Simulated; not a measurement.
# States layer by layer in two layers of Mo₂NO₂ MXene

The density of states of two layers of Mo₂NO₂ MXene, projected onto the atoms of each layer (PBE-D3(BJ), 24 × 24 k-points in the plane). Symbols along the top name the layers, the dashed line is the Fermi level. The brightest or darkest 1 % of values share one colour.

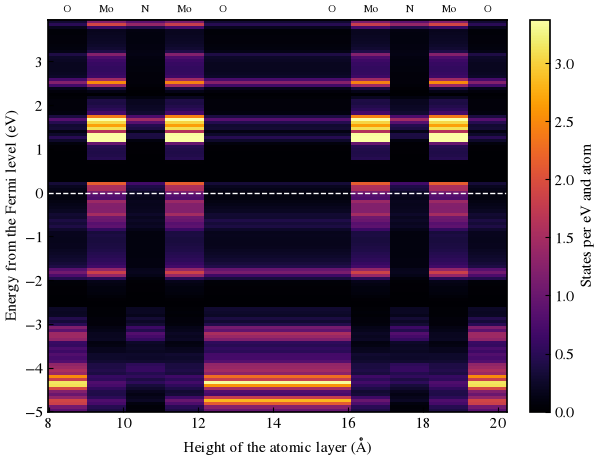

Within 1 eV of the Fermi level the Mo layers at 9.5, 11.6, 16.6 and 18.7 Å have the most states, 0.74 per eV and atom, and several layers, among them the O one at 8.5 Å, the fewest, 0.14. Whether such a sheet can be made isn't tested here.

Values given without a source come from calculations.

Cost of the run (SCF and DOS, PBE-D3(BJ), Mo2NO2, 10 atoms, k-mesh 24×24×1, cutoff 420 eV): 45 s of wall time on 4 threads of Arm Neoverse V1, shared host.
